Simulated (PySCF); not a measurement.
# doublet [CH2Cl2]+ at 6 levels

Wanted: a comparison of 6 runs (UHF/STO-3G, UB2PLYP/aug-cc-pVDZ, UB3LYP/aug-cc-pVDZ, UPBE0/aug-cc-pVDZ, UTPSS/aug-cc-pVDZ, USCS-MP2/aug-cc-pVDZ) of doublet [CH2Cl2]+. 

Program for the calculation: PySCF 2.14.0.

1 further run of the same task is left out (set aside as unsound or not needed).

## (1) The molecule

The species is [CH2Cl2]+ (5 atoms), meant as a doublet with charge +1. SMILES of the parent species: `ClCCl`. The shape is that of a PBE0-D4/def2-TZVP optimisation. That shape belongs to the parent species and isn't relaxed for this state.

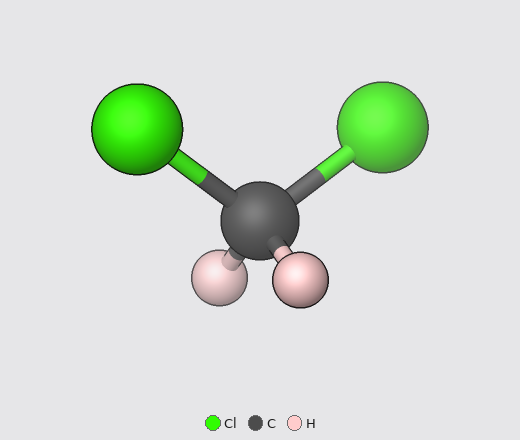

Viewed from a chosen angle; chlorine green, carbon dark grey, hydrogen pink.

## (2) The energy at UHF/STO-3G (run 1)

Contents of job.py:

```python
from pyscf import gto

mol = gto.Mole()
mol.atom = '''
Cl   1.630750  -0.338670   0.265360
C   -0.101090  -0.082670   0.062890
Cl  -0.474220   1.284450  -0.984760
H   -0.525010  -0.976700  -0.384090
H   -0.530410   0.113600   1.040610
'''
mol.max_memory = 1860
mol.charge = 1
mol.verbose = 3
mol.spin = 1
mol.basis = 'sto-3g'
mol.build()

mf = mol.UHF()
mf.conv_tol = 1e-10
mf.kernel()
if not mf.converged:
    mf = mf.newton().run(mf.mo_coeff, mf.mo_occ)

etot = mf.e_tot
print('Final energy', etot)
```

Started as:

```bash
OMP_NUM_THREADS=1 python job.py
```

Standard output:

```text
converged SCF energy = -947.316150109246  <S^2> = 0.75269881  2S+1 = 2.002697
Final energy -947.3161501092459
```

Wall time 0.87 s (1 thread of Arm Neoverse V1, shared host); peak memory 0.12 GiB.

## (3) A single-point energy at UB2PLYP/aug-cc-pVDZ (run 2)

Contents of start.xyz:

```xyz
5
CH2Cl2
Cl     1.630750    -0.338670     0.265360
C     -0.101090    -0.082670     0.062890
Cl    -0.474220     1.284450    -0.984760
H     -0.525010    -0.976700    -0.384090
H     -0.530410     0.113600     1.040610
```

Contents of run.py:

```python
from pyscf import gto, dft, mp

mol = gto.Mole()
mol.atom = 'start.xyz'
mol.max_memory = 1860
mol.charge = 1
mol.spin = 1
mol.verbose = 3
mol.basis = 'aug-cc-pvdz'
mol.build()

calc0 = dft.UKS(mol, xc='0.53*HF + 0.47*B88, 0.73*LYP')
calc0.conv_tol = 1e-10
calc0.grids.level = 5
calc0.kernel()
if not calc0.converged:
    calc0 = calc0.newton().run(calc0.mo_coeff, calc0.mo_occ)

pt = mp.MP2(calc0, frozen=11).run()
e_final = calc0.e_tot + 0.27 * pt.e_corr
print('PT2 part  %.8f' % (0.27 * pt.e_corr))
print('E = %.10f Eh' % e_final)
```

Started as:

```bash
OMP_NUM_THREADS=1 python run.py
```

Standard output:

```text
WARN: HOMO -0.33590439236042 >= LUMO -0.335904392360419

converged SCF energy = -958.829565426283  <S^2> = 0.75609269  2S+1 = 2.0060834
E(UMP2) = -959.383308158986  E_corr = -0.553742732702218
E(SCS-UMP2) = -959.363700186896  E_corr = -0.534134760613041
PT2 part  -0.14951054
E = -958.9790759641 Eh
```

Run time: 32 s. Hardware: 1 thread of Arm Neoverse V1, shared host; peak memory 0.49 GiB.

Run 3 isn't shown in full; the table further down has it.

## (4) A single-point energy at UPBE0/aug-cc-pVDZ (run 4)

Contents of run.py:

```python
from pyscf import gto, dft

system = gto.M(
    atom='''
Cl       1.630750      -0.338670       0.265360
C       -0.101090      -0.082670       0.062890
Cl      -0.474220       1.284450      -0.984760
H       -0.525010      -0.976700      -0.384090
H       -0.530410       0.113600       1.040610
''',
    basis='aug-cc-pvdz',
    charge=1,
    verbose=3,
    max_memory=1860,
    spin=1,
)

mf = dft.UKS(system)
mf.xc = 'pbe0'
mf.grids.level = 5
mf.conv_tol = 1e-10
mf.kernel()
if not mf.converged:
    mf = mf.newton().run(mf.mo_coeff, mf.mo_occ)

energy = mf.e_tot
print(f'total energy: {energy:.8f} hartree')
```

Started as:

```bash
OMP_NUM_THREADS=1 python run.py
```

Standard output:

```text
WARN: HOMO -0.330539175679744 >= LUMO -0.330539175679743

converged SCF energy = -958.962895352326  <S^2> = 0.75269866  2S+1 = 2.0026968
total energy: -958.96289535 hartree
```

It took 28 s on 1 thread of Arm Neoverse V1, shared host; peak memory 0.49 GiB.

Run 5 isn't shown in full; the table further down has it.

## (5) A single-point energy at USCS-MP2/aug-cc-pVDZ (run 6)

Contents of job.py:

```python
from pyscf import gto, scf, mp

mol = gto.Mole()
mol.atom = '''
Cl     3.081671    -0.639994     0.501458
C     -0.191032    -0.156224     0.118845
Cl    -0.896146     2.427259    -1.860927
H     -0.992125    -1.845696    -0.725825
H     -1.002330     0.214673     1.966468
'''
mol.verbose = 4
mol.basis = 'aug-cc-pvdz'
mol.charge = 1
mol.spin = 1
mol.unit = 'bohr'
mol.max_memory = 1860
mol.build()

myscf = scf.UHF(mol)
myscf.conv_tol = 1e-10
myscf.kernel()
if not myscf.converged:
    myscf = myscf.newton().run(myscf.mo_coeff, myscf.mo_occ)

pt = mp.MP2(myscf, frozen=11).run()
energy = myscf.e_tot + 1.2 * pt.e_corr_os + pt.e_corr_ss / 3
print(f'total energy: {energy:.8f} hartree')
```

Started as:

```bash
OMP_NUM_THREADS=1 python job.py
```

Standard output:

```text
PySCF version 2.14.0

[... 117 lines left out ...]
converged SCF energy = -957.620174953747  <S^2> = 0.76517449  2S+1 = 2.0151174
[... 1 line left out ...]
******** <class 'pyscf.mp.ump2.UMP2'> ********
nocc = (np.int64(10), np.int64(9)), nmo = (84, 84)
frozen orbitals 11
E(UMP2) = -958.065787134492  E_corr = -0.445612180744542
E(SCS-UMP2) = -958.051259638548  E_corr = -0.431084684800612
E_corr(same-spin) = -0.119596075491737
E_corr(oppo-spin) = -0.326016105252806
total energy: -958.05125964 hartree
```

Run time: 4.8 s. Hardware: 1 thread of Arm Neoverse V1, shared host; peak memory 0.23 GiB.

## (6) All runs side by side

| run | level | frozen core orbitals | integration grid | energy (Eh) | HOMO energy (eV) | LUMO energy (eV) | ⟨S²⟩ | wall time |
| --- | --- | --- | --- | --- | --- | --- | --- | --- |
| 1 | UHF/STO-3G | – | – | -947.316150 | -16.20 | -10.61 | 0.753 | 0.87 s |
| 2 | UB2PLYP/aug-cc-pVDZ | 11 | 5 | -958.979076 | -15.89 | -12.50 | 0.756 | 32 s |
| 3 | UB3LYP/aug-cc-pVDZ | – | 5 | -959.342758 | -15.35 | -13.66 | 0.752 | 29 s |
| 4 | UPBE0/aug-cc-pVDZ | – | 5 | -958.962895 | -15.50 | -13.51 | 0.753 | 28 s |
| 5 | UTPSS/aug-cc-pVDZ | – | 5 | -959.374130 | -14.45 | -14.06 | 0.752 | 63 s |
| 6 | USCS-MP2/aug-cc-pVDZ | 11 | – | -958.051260 | -16.50 | -10.72 | 0.765 | 4.8 s |

## (7) Outcome

| quantity | value |
| --- | --- |
| run 6: total energy | -958.05126 Eh |
| run 6: HOMO energy (Hartree–Fock orbitals) (highest over α and β) | -16.50 eV |
| run 6: LUMO energy (Hartree–Fock orbitals) (lowest over α and β) | -10.72 eV |
| run 6: correlation energy (11 core orbitals frozen) | -431.1 mEh |
| run 6: ⟨S²⟩ of the reference determinant | 0.765 |

What this shows: Totals of different functionals can't be ranked against each other. In run 1 the basis is minimal, so the values are rough. All runs together took 2.6 min, the longest 63 s.
